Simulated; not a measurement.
## Re(0001) with 2 layers of random Re-Au, 2x2: scattering by chemical disorder

Wanted: resistance against the alloy's length, first Re(0001) with 2 layers of random Re-Au, 2x2.

Program: an electronic-structure code. Level of theory: plane-wave DFT, PBE, PAW files; ballistic transport by layer matching (Landauer), zero bias; PAW set soft_1. Results are calculated unless marked as measured.

## (1) Starting point

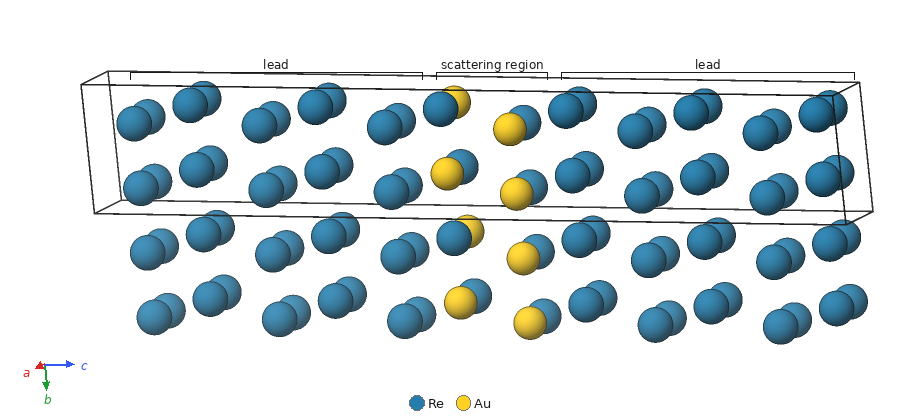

The starting structure, seen from the side, with the c axis across the page (rhenium blue, gold yellow). 1×2×1 cells are drawn.

The cell holds 48 atoms: 44 Re and 4 Au. Its edges and angles: a = 5.522 Å, b = 5.522 Å, c = 26.749 Å, α = 90.0°, β = 90.0°, γ = 120.0°. It derives from Re. Regions: lead, 40 atoms (40 Re); scattering region, 8 atoms (4 Au and 4 Re). The structure is stacked along c, and the current runs across the ab planes.

## (2) With 2 alloy layers

In 2 layers a share of 0.5 of the sites is given to Au at random. The layers about the cell's end stay perfect and serve as the lead. Disorder leaves little or no symmetry, which makes such runs dear. Energies from -0.05 to 0.05 eV in steps of 0.05 eV are too few for the program's thermal sum, so it prints no conductance; for a metal the transmission near the Fermi level serves, at a fraction of the cost.

The input, input.yaml:

```yaml
crystal:
  lattice:
    - [5.5216, 0.0, 0.0]
    - [-2.7608, 4.7818458695, 0.0]
    - [0.0, 0.0, 26.7492]
  atoms:
    - { symbol: Re, position: [0.1666666667, 0.3333333333, 0.0416666667] }
    - { symbol: Re, position: [0.1666666667, 0.8333333333, 0.0416666667] }
    - { symbol: Re, position: [0.6666666667, 0.3333333333, 0.0416666667] }
    - { symbol: Re, position: [0.6666666667, 0.8333333333, 0.0416666667] }
    - { symbol: Re, position: [0.3333333333, 0.1666666667, 0.125] }
    - { symbol: Re, position: [0.3333333333, 0.6666666667, 0.125] }
    - { symbol: Re, position: [0.8333333333, 0.1666666667, 0.125] }
    - { symbol: Re, position: [0.8333333333, 0.6666666667, 0.125] }
    - { symbol: Re, position: [0.1666666667, 0.3333333333, 0.2083333333] }
    - { symbol: Re, position: [0.1666666667, 0.8333333333, 0.2083333333] }
    - { symbol: Re, position: [0.6666666667, 0.3333333333, 0.2083333333] }
    - { symbol: Re, position: [0.6666666667, 0.8333333333, 0.2083333333] }
    - { symbol: Re, position: [0.3333333333, 0.1666666667, 0.2916666667] }
    - { symbol: Re, position: [0.3333333333, 0.6666666667, 0.2916666667] }
    - { symbol: Re, position: [0.8333333333, 0.1666666667, 0.2916666667] }
    - { symbol: Re, position: [0.8333333333, 0.6666666667, 0.2916666667] }
    - { symbol: Re, position: [0.1666666667, 0.3333333333, 0.375] }
    - { symbol: Re, position: [0.1666666667, 0.8333333333, 0.375] }
    - { symbol: Re, position: [0.6666666667, 0.3333333333, 0.375] }
    - { symbol: Re, position: [0.6666666667, 0.8333333333, 0.375] }
    - { symbol: Au, position: [0.3333333333, 0.1666666667, 0.4583333333] }
    - { symbol: Re, position: [0.3333333333, 0.6666666667, 0.4583333333] }
    - { symbol: Re, position: [0.8333333333, 0.1666666667, 0.4583333333] }
    - { symbol: Au, position: [0.8333333333, 0.6666666667, 0.4583333333] }
    - { symbol: Re, position: [0.1666666667, 0.3333333333, 0.5416666667] }
    - { symbol: Re, position: [0.1666666667, 0.8333333333, 0.5416666667] }
    - { symbol: Au, position: [0.6666666667, 0.3333333333, 0.5416666667] }
    - { symbol: Au, position: [0.6666666667, 0.8333333333, 0.5416666667] }
    - { symbol: Re, position: [0.3333333333, 0.1666666667, 0.625] }
    - { symbol: Re, position: [0.3333333333, 0.6666666667, 0.625] }
    - { symbol: Re, position: [0.8333333333, 0.1666666667, 0.625] }
    - { symbol: Re, position: [0.8333333333, 0.6666666667, 0.625] }
    - { symbol: Re, position: [0.1666666667, 0.3333333333, 0.7083333333] }
    - { symbol: Re, position: [0.1666666667, 0.8333333333, 0.7083333333] }
    - { symbol: Re, position: [0.6666666667, 0.3333333333, 0.7083333333] }
    - { symbol: Re, position: [0.6666666667, 0.8333333333, 0.7083333333] }
    - { symbol: Re, position: [0.3333333333, 0.1666666667, 0.7916666667] }
    - { symbol: Re, position: [0.3333333333, 0.6666666667, 0.7916666667] }
    - { symbol: Re, position: [0.8333333333, 0.1666666667, 0.7916666667] }
    - { symbol: Re, position: [0.8333333333, 0.6666666667, 0.7916666667] }
    - { symbol: Re, position: [0.1666666667, 0.3333333333, 0.875] }
    - { symbol: Re, position: [0.1666666667, 0.8333333333, 0.875] }
    - { symbol: Re, position: [0.6666666667, 0.3333333333, 0.875] }
    - { symbol: Re, position: [0.6666666667, 0.8333333333, 0.875] }
    - { symbol: Re, position: [0.3333333333, 0.1666666667, 0.9583333333] }
    - { symbol: Re, position: [0.3333333333, 0.6666666667, 0.9583333333] }
    - { symbol: Re, position: [0.8333333333, 0.1666666667, 0.9583333333] }
    - { symbol: Re, position: [0.8333333333, 0.6666666667, 0.9583333333] }
kpoints:
  mp_grid: { grid: [5, 5, 1] }
hamiltonian:
  xc: pbe
  pseudopotentials: { kind: paw, paw: { folder: soft_1 } }
scf:
  occupations: { method: fermi_dirac, width: 0.1 }
output:
  transmission:
    leads: [[0, 8]]
    kmesh: [10, 10]
    e_range: [-0.05, 0.05]
    de: 0.05
  write_potential: true
  write_density: true
  volumetric_format: npy
```

Command:

```
$ dft run input.yaml --threads 4 --pin off --max-ram 15360MiB --backend cpu --events-out ev --progress --plain --runs-dir out
```

Numbers of over 12 decimals in the logs are rounded to 6 here.

The program printed:

```text
Engine: dft, x86_64-unknown-linux-gnu
Pseudopotentials: kind: paw
Pseudopotential: Re, paw, valence charge 15, recommended cutoff 420 eV (normal), soft_1/Re.paw
Pseudopotential: Au, paw, valence charge 19, recommended cutoff 420 eV (normal), soft_1/Au.paw
Functional definition: PBE
  parameter kappa = 0.804
  parameter beta = 0.066725
  exchange = pbe_x(kappa = kappa, mu = beta*pi^2/3)
  correlation = pbe_c(beta = beta)
Crystal: 48 atoms, lattice volume = 706.271 Å³
Basis set: ecut = 420 eV, 13787 PW (Γ)
Bands: 442, of which v1, the nominal top of the filled ones, is band 368 counted from 1 (367 counted from 0)
Symmetry: 2 space group operations
Space group: C2 (ITA 5), of the structure as read, at distance tolerance 8.9e-5 Å
k-points: 9 of 25 (time reversal used)
Non-local potential: Re, projectors of the file, l = 0: 3, l = 1: 2, l = 2: 2, l = 3: 1
Non-local potential: Au, projectors of the file, l = 0: 3, l = 1: 2, l = 2: 2, l = 3: 1
PAW form: soft (Blöchl's): semilocal exchange-correlation on the pseudo side does not see the compensation charge
PAW one-centre angular grid: Re, 590 points (default); XC on 64 Gauss nodes
PAW one-centre angular grid: Au, 590 points (default); XC on 64 Gauss nodes
Initial density: superposition of atomic densities (chi_scale 0.1, normalization cell, long waves of neutral atoms (reshape's long-wave potential 14.01 eV rms, cloud 2.87 Å wide))
Initial wavefunctions: pseudopotential atomic-orbital guess
Functional: x = pbe(κ = 0.804, μ = 0.219515), c = pbe(β = 0.066725)
SCF iter   1: F=—  HF=-531010.059007 eV  |F-HF|=—  |Δ(HF+E_count)|=         —  Δρ=2.91e-1  dr2=8.57e3  ethr=3.10e-3  ⟨swp⟩=5.0  Hψ=12630  notcnv=0  defer=7
preconditioner: auto → Kerker (q_TF=auto, 2.747 Å⁻¹)  [metal: Δε(μ)=0.004 eV  Ē_g=6.046 eV  σ=0.100 eV  W_gap=0.01  n_scr=268 (ndim 8)  ℏωp=26.2 eV  f_vac=0.000  D(μ)=31.91/eV (n_scr^D=294)]
SCF iter   2: F=—  HF=-530871.952702 eV  |F-HF|=—  |Δ(HF+E_count)|=    1.38e2  Δρ=7.88e-2  dr2=1.10e3  ethr=3.10e-3  ⟨swp⟩=4.0  Hψ=10562  notcnv=0  defer=83
SCF iter   3: F=—  HF=-530854.713378 eV  |F-HF|=—  |Δ(HF+E_count)|=    1.72e1  Δρ=2.97e-2  dr2=1.89e2  ethr=3.10e-3  ⟨swp⟩=3.1  Hψ=7692  notcnv=0  defer=181
SCF iter   4: F=—  HF=-530849.903175 eV  |F-HF|=—  |Δ(HF+E_count)|=    4.81e0  Δρ=9.16e-3  dr2=3.10e0  ethr=3.10e-3  ⟨swp⟩=3.4  Hψ=8598  notcnv=0  defer=199
SCF iter   5: F=—  HF=-530849.760536 eV  |F-HF|=—  |Δ(HF+E_count)|=   1.43e-1  Δρ=3.78e-3  dr2=2.72e0  ethr=4.22e-4  ⟨swp⟩=2.9  Hψ=5247  notcnv=0  defer=189
SCF iter   6: F=—  HF=-530849.676277 eV  |F-HF|=—  |Δ(HF+E_count)|=   8.43e-2  Δρ=2.02e-3  dr2=6.08e-1  ethr=3.70e-4  ⟨swp⟩=1.1  Hψ=3896  notcnv=0  defer=189
SCF iter   7: F=—  HF=-530849.661125 eV  |F-HF|=—  |Δ(HF+E_count)|=   1.52e-2  Δρ=1.06e-3  dr2=1.31e-1  ethr=8.26e-5  ⟨swp⟩=1.0  Hψ=3789  notcnv=0  defer=189
SCF iter   8: F=—  HF=-530849.657253 eV  |F-HF|=—  |Δ(HF+E_count)|=   3.87e-3  Δρ=4.03e-4  dr2=2.18e-2  ethr=1.79e-5  ⟨swp⟩=1.1  Hψ=4401  notcnv=0  defer=189
SCF iter   9: F=—  HF=-530849.656484 eV  |F-HF|=—  |Δ(HF+E_count)|=   7.69e-4  Δρ=7.51e-5  dr2=7.41e-4  ethr=2.96e-6  ⟨swp⟩=1.7  Hψ=3960  notcnv=0  defer=189
SCF iter  10: F=—  HF=-530849.656509 eV  |F-HF|=—  |Δ(HF+E_count)|=   2.48e-5  Δρ=1.60e-5  dr2=6.36e-6  ethr=1.01e-7  ⟨swp⟩=2.0  Hψ=5369  notcnv=0  defer=189
SCF iter  11: F=—  HF=-530849.658132 eV  |F-HF|=—  |Δ(HF+E_count)|=   1.62e-3  Δρ=5.16e-6  dr2=4.32e-7  ethr=8.64e-10  ⟨swp⟩=2.1  Hψ=5838  notcnv=0  defer=189
SCF iter  12: F=-530849.658132 eV  HF=-530849.658132 eV  |F-HF|=2.53e-8  |Δ(HF+E_count)|=   5.44e-8  Δρ=1.04e-6  dr2=2.94e-8  ethr=1.36e-11  ⟨swp⟩=10.8  Hψ=13625  notcnv=0
SCF 1 converged in 12 iterations: F = -530849.658132 eV  dr2 = 2.94e-8
  greatest PAW one-centre occupation: 1.000 electrons in one spin orbital (limit 2), on the Au atom at site 27 (counted from 0), in its partial waves of l = 0
transmission: 261 of 2600 steps passed
transmission: 520 of 2600 steps passed
[...]
transmission: 2600 of 2600 steps passed
SCF converged after 12 iterations
Free energy (F): -530849.658132 eV
Harris-Foulkes:  -530849.658132 eV  (|F-HF|=2.53e-8)
Internal energy: -530848.405566 eV  (E = F + TS)
E sigma→0 (E₀):  -530849.031849 eV
Entropy (-TS):   -1.252566 eV (-26.095 meV/atom)
Fermi energy:    24.219422 eV
--- Per-component energies (eV) ---
  E_band       = -3705.956661
  E_kinetic    = 25343.585039
  E_local      = -42980.235614  (includes V_loc(G=0)·N_el)
  E_nonlocal   = 3911.488115
  E_hartree    = 16045.368320
  E_xc         = -16565.268358
  E_vxc        = -13831.631936  (∫ρ·V_xc dr)
  E_paw        = -421921.673705  (= ΣΔE_a)
  E_vpaw       = -8239.913440  (= ΣTr[D̂ρ^β])
  E_aug_tail   = 0.008444  (compensation charges beyond the density's cutoff)
  E_ewald      = -94681.677806
  E_smearing   = -1.252566  (= −TS)
  E_closure    = 0.000000  (closes the sum)
  Σ components = -530849.658132   (vs F -530849.658132, Δ=0.00e0)
--- Band table (eV; the first three rows and the last of 9) ---
  k-point 0: bands = [... 364 lower, 24.6480, 24.7350, 24.7895, 24.8680, 24.8697, 24.8839, 24.8919, 25.0180, ... 70 higher]
  k-point 1: bands = [... 364 lower, 24.3019, 24.3161, 24.3330, 24.3645, 24.4327, 24.4399, 24.4670, 24.5663, ... 70 higher]
  k-point 2: bands = [... 364 lower, 23.8709, 23.8950, 23.9422, 23.9850, 24.0198, 24.1208, 24.1715, 24.2085, ... 70 higher]
  k-point 8: bands = [... 364 lower, 23.9213, 23.9933, 24.0530, 24.0830, 24.1338, 24.1589, 24.2641, 24.2926, ... 70 higher]
--- Transmission ---
  basis      : 235 plane waves across, 50 finite elements along
  points     : 52, standing for a mesh of 10 x 10
  energies   : 3 from -0.050000 to 0.050000 eV about the Fermi level, 0.050000 eV apart; the leads are filled to 0.000000 eV, and channels, transmission and decay are at 0.000000 eV
  crystal 0  : Re8, at the sites [0, 8], period 4.4582 Å, over 22.29 Å; its Hamiltonian steps by up to 13.2 meV
    offset         : up to 0.0000 Å between an atom of the period and one for which it stands
    channels       : 5.380000e0 a spin
    conductance    : none, the energies end too early or step too widely for 300 K: set another output.transmission.e_range or a lower de, or, where they end at an eighth of basis.ecutwfc, a higher one
  junction   : crystal 0 to crystal 0, 0.70 to 22.99 Å
    transmission   : 2.500822e0 a spin
    conductance    : none, the energies end too early or step too widely for 300 K: set another output.transmission.e_range or a lower de, or, where they end at an eighth of basis.ecutwfc, a higher one
```

Wall time 4 min (4 threads of Intel Xeon 6975P-C (Granite Rapids), shared host); peak memory 6.2 GiB.

In the SCF lines HF is the Harris–Foulkes energy and dr2 the Hartree energy of the density residual, in eV; the loop may stop once dr2 is under the threshold and the program's other checks hold. Hψ counts applications of the Hamiltonian.

This step gave:

```
free energy                                    : -530849.6581 eV
energy at zero smearing                        : -530849.0318 eV
Fermi energy                                   : 24.22 eV
cell area                                      : 26.40 Å²
transmission per spin nearest the Fermi level  : 2.501
open channels per spin nearest the Fermi level : 5.38
step of the lead's potential                   : 13.2 meV
```

Per spin. Table of transmission, zone mean by energy, zero at the Fermi level:

```tsv
energy (eV)	transmission, zone mean
-0.0500	2.46
0.0000	2.50
0.0500	2.36
```

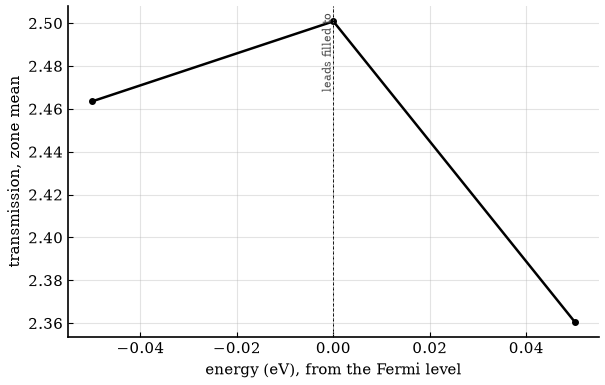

Transmission, zone mean against energy.

Per spin. Open channels, zone mean, lead against energy, zero at the Fermi level:

```tsv
energy (eV)	open channels, zone mean, lead
-0.0500	5.26
0.0000	5.38
0.0500	5.08
```

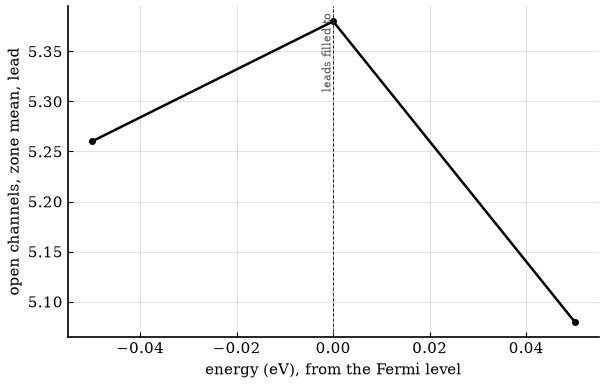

Open channels, zone mean, lead against energy.

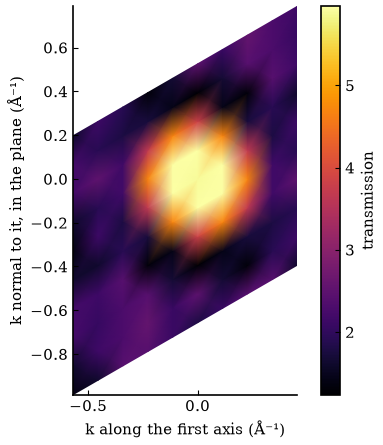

Transmission over k1 and k2. At 0.0000 eV from the Fermi level.

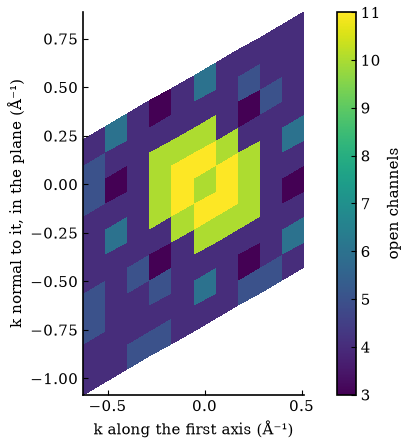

Open channels over k1 and k2. At 0.0000 eV from the Fermi level.

Over the solved energies the transmission per spin lies between 2.36 and 2.50, out of 5.24 channels of the lead on average (up to 5.38).

[end of part 1 of 2]

[Logs are printed without paths, hosts, clocks, repeated set-up lines and the standing remarks that a program may print on its own settings, such as how far it seeks lower states.]

[Hosts, paths, dates, database ids (printed as entryN), source tags and the programs' standing remarks are cut or masked in the printed files.]
